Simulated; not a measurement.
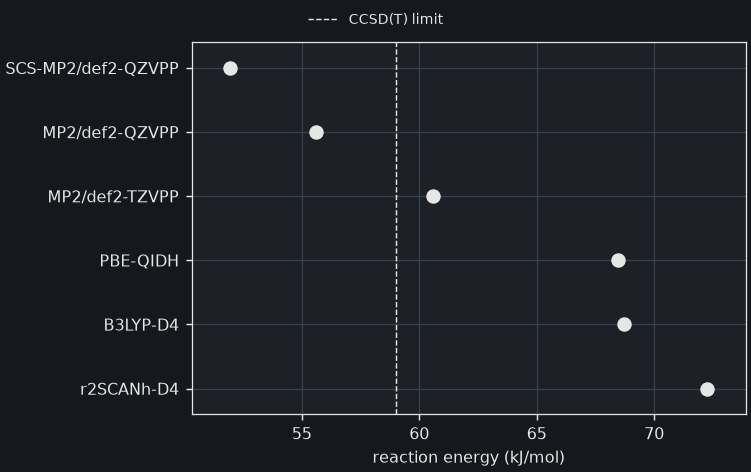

Electronic reaction energy of BSiH₄OF (OB(F)[SiH3]) → BSiH₄OF (B[SiH](O)F) (SMILES in brackets) at several levels (functionals in def2-TZVPP unless a basis is named), isolated molecules at PBE0-D4 triple-zeta geometries, minima by their frequencies, no zero-point or thermal terms. The line is frozen-core CCSD(T) at the basis limit (MP2 extrapolated from triple and quadruple zeta, plus CCSD(T) less MP2 in a smaller set). PBE-QIDH holds a correlation term that converges slowly with the basis, so part of the distance to the limit is basis error. No dispersion term is added to PBE-QIDH. The distance of SCS-MP2/def2-QZVPP, MP2/def2-QZVPP and MP2/def2-TZVPP to the limit includes basis error. The limit lies 7.1 kJ/mol from CCSD(T)/def2-TZVPP, so the line itself is uncertain by a part of that.

What do zero-point energy and temperature add?

Answer. Zero-point change −1.0 kJ/mol; at 298.15 K and 1 bar the CCSD(T) limit plus thermal terms gives an enthalpy of reaction of 59.1 and a free energy of 58.1 kJ/mol (harmonic PBE0-D4 modes, ideal gas).

Give the values.

Answer.
| level | kJ/mol | less CCSD(T) limit |
| --- | --- | --- |
| SCS-MP2/def2-QZVPP | 51.9 | −7.1 |
| MP2/def2-QZVPP | 55.6 | −3.4 |
| MP2/def2-TZVPP | 60.6 | 1.6 |
| PBE-QIDH | 68.5 | 9.4 |
| B3LYP-D4 | 68.7 | 9.7 |
| r2SCANh-D4 | 72.3 | 13.3 |
| CCSD(T) limit | 59.0 | 0.0 |
